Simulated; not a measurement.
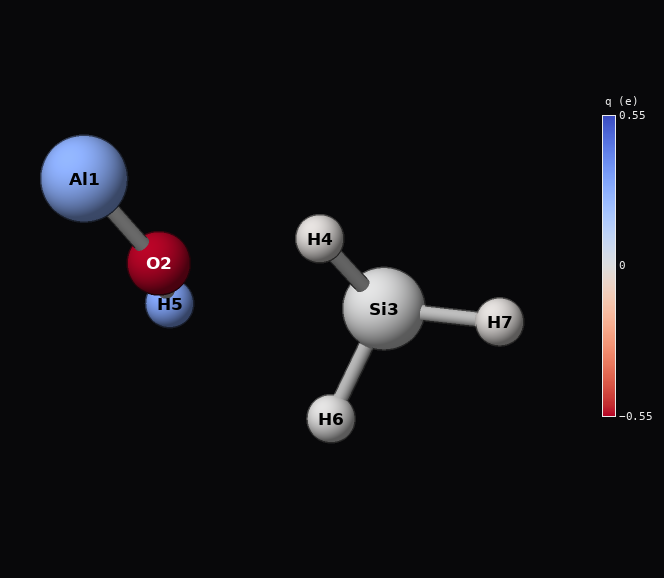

Atoms are coloured by their Mulliken charges. The species is neutral and a spin doublet. The computed structure is the end point of a PBE0-D4/def2-TZVP optimisation. No frequency run is at hand to confirm it as a minimum. Level of theory: UKS PBE0-D4/def2-TZVP.

Which atom carries the highest charge (most positive or least negative)?

H5 (0.30 e).

And the lowest?

O2 (−0.55 e).

List the Mulliken charges.

| atom | value (e) |
| --- | --- |
| Al1 | 0.27 |
| O2 | −0.55 |
| Si3 | 0.00 |
| H4 | −0.01 |
| H5 | 0.30 |
| H6 | 0.00 |
| H7 | −0.01 |

Mulliken values depend strongly on the basis set and can even reverse the polarity of a bond.

Timing: the PBE0-D4/def2-TZVP run behind this (7 atoms in its input) needed 2.6 min on 2 threads of Arm Neoverse V2. The host was shared with other jobs. The program was a development build.
